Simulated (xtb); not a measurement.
# C3H6BF (SMILES B/C(C)=C\F), step by step, part 2 of 2

xtb 6.7.1.

## (3) An optimisation with harmonic vibrations at GFN2-xTB (run 4)

Contents of start.xyz:

```xyz
11

B     -0.14867     1.58513    -0.10540
C     -0.12313     0.03660    -0.07073
C      1.02213    -0.68733     0.58344
C     -1.09509    -0.70815    -0.60546
F     -2.16858    -0.19137    -1.21573
H     -1.03149     2.14504    -0.62365
H      0.72292     2.18502     0.39076
H      1.95612    -0.41572     0.09563
H      1.09851    -0.38893     1.62763
H      0.90223    -1.76800     0.53431
H     -1.13493    -1.79229    -0.61079
```

The run is started by

```sh
$ xtb start.xyz --gfn 2 --chrg 0 --ohess tight > out.txt 2> xtb.err
```

The log of the run, shortened:

```text
* xtb version 6.7.1
[...]
          :  # basis functions                  26          :
[...]
          :  # electrons                        28          :
[...]
          :  Hamiltonian                  GFN2-xTB          :
[...]
          :  net charge                          0          :
          :  unpaired electrons                  0          :
[...]
   *** convergence criteria satisfied after 12 iterations ***
[...]
   *** GEOMETRY OPTIMIZATION CONVERGED AFTER 1 ITERATIONS ***
[...]
   *** convergence criteria satisfied after 3 iterations ***
[...]
         ::                     SUMMARY                     ::
         :::::::::::::::::::::::::::::::::::::::::::::::::::::
         :: total energy             -15.407451840620 Eh    ::
         :: gradient norm              0.000428519999 Eh/a0 ::
         :: HOMO-LUMO gap              3.390584727777 eV    ::
         ::.................................................::
         :: SCC energy               -15.588944477599 Eh    ::
         :: -> isotropic ES            0.028600295979 Eh    ::
         :: -> anisotropic ES          0.004146440230 Eh    ::
         :: -> anisotropic XC          0.001072935099 Eh    ::
         :: -> dispersion             -0.005174756348 Eh    ::
         :: repulsion energy           0.181492636979 Eh    ::
         :: add. restraining           0.000000000000 Eh    ::
         :: total charge               0.000000000000 e     ::
         :::::::::::::::::::::::::::::::::::::::::::::::::::::
[...]
        14        2.0000           -0.4116031             -11.2003 (HOMO)
        15                         -0.2870014              -7.8097 (LUMO)
[...]
molecular dipole:
                 x           y           z       tot (Debye)
 q only:        0.616      -0.289       0.350
   full:        0.646      -0.541       0.372       2.342
molecular quadrupole (traceless):
[...]
          | TOTAL ENERGY              -15.407451840620 Eh   |
          | TOTAL ENTHALPY            -15.318735004673 Eh   |
          | TOTAL FREE ENERGY         -15.355555945598 Eh   |
          | GRADIENT NORM               0.000428512994 Eh/α |
[...]
```

Standard error:

```text
normal termination of xtb
```

It also wrote vibspectrum:

```text
$vibrational spectrum
#  mode     symmetry     wave number   IR intensity    selection rules
#                         cm**(-1)      (km*mol⁻¹)        IR
     1                      -0.00         0.00000          -
     2                      -0.00         0.00000          -
     3                      -0.00         0.00000          -
     4                       0.00         0.00000          -
     5                       0.00         0.00000          -
     6                       0.00         0.00000          -
     7        a            128.03         0.31024         YES
     8        a            139.75         0.01287         YES
     9        a            248.01         2.34124         YES
    10        a            275.10         6.35300         YES
    11        a            343.58         0.69996         YES
    12        a            359.34         1.98133         YES
    13        a            537.37         8.68371         YES
    14        a            795.43        70.30454         YES
    15        a            807.45         2.09528         YES
    16        a            846.86       121.48352         YES
    17        a            857.71        21.15171         YES
    18        a           1017.70        18.22279         YES
    19        a           1027.67         3.06612         YES
    20        a           1129.58       182.05742         YES
    21        a           1170.05        17.81723         YES
    22        a           1228.18        66.48732         YES
    23        a           1309.27        27.87480         YES
    24        a           1401.59         3.58569         YES
    25        a           1476.91         5.31003         YES
    26        a           1486.13         2.00483         YES
    27        a           1647.79       149.44166         YES
    28        a           2654.28       100.73717         YES
    29        a           2698.99       107.06129         YES
    30        a           3017.08        20.05061         YES
    31        a           3022.62         1.74105         YES
    32        a           3027.11        69.95217         YES
    33        a           3031.69        16.32061         YES
$end
```

It also wrote xtbopt.xyz:

```text
11
 energy: -15.407451840620 gnorm: 0.000428519999 xtb: 6.7.1
B           -0.14866206820181        1.58513059445438       -0.10540224761675
C           -0.12313005525556        0.03660052126077       -0.07072963407373
C            1.02212843772761       -0.68733433356546        0.58343763170593
C           -1.09509582129836       -0.70814532282737       -0.60545494145526
F           -2.16858524567625       -0.19136076716567       -1.21572209621486
H           -1.03148094554434        2.14504431237315       -0.62365014321697
H            0.72293280472363        2.18501689676417        0.39075366295086
H            1.95611815707152       -0.41573007530995        0.09562389742064
H            1.09851364506328       -0.38893291105848        1.62762684427524
H            0.90222260786518       -1.76800379150120        0.53430993636123
H           -1.13494151643999       -1.79228512351161       -0.61078291020613
```

Run time: 0.36 s. Hardware: 1 thread of Intel Xeon Platinum 8259CL at 2.50GHz (Skylake/Cascade Lake), shared host.

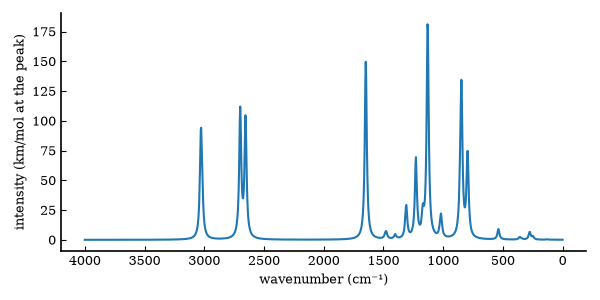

Harmonic infrared spectrum, unscaled, lines broadened by 10 cm⁻¹.

## (4) Results

What follows sums up all 2 parts.

| quantity | value |
| --- | --- |
| run 1, GFN2-xTB: total energy at the end | -15.40673 Eh |
| run 1, GFN2-xTB: dipole moment | 2.34 D |
| run 1, GFN2-xTB: HOMO energy | -11.19 eV |
| run 1, GFN2-xTB: LUMO energy | -7.82 eV |
| run 1, GFN2-xTB: HOMO–LUMO gap | 3.37 eV |
| run 1, GFN2-xTB: dispersion energy | -13.58 kJ/mol |
| run 1, GFN2-xTB: mean polarisability (D4 model) | 51.5 bohr³ |
| run 4, GFN2-xTB: total energy at the end | -15.40745 Eh |
| run 4, GFN2-xTB: HOMO energy | -11.20 eV |
| run 4, GFN2-xTB: LUMO energy | -7.81 eV |
| run 4, GFN2-xTB: HOMO–LUMO gap | 3.39 eV |
| run 4, GFN2-xTB: dispersion energy | -13.59 kJ/mol |
| run 4, GFN2-xTB: lowest harmonic wavenumber | 128 cm⁻¹ |
| run 4, GFN2-xTB: highest harmonic wavenumber | 3032 cm⁻¹ |
| run 4, GFN2-xTB: zero-point energy | 213.4 kJ/mol |

**Reading.** All 27 modes (run 4, GFN2-xTB) are real, so the shape is a minimum at this level. Mulliken charges (run 4, GFN2-xTB) run from -0.20 on F5 to +0.23 on B1.
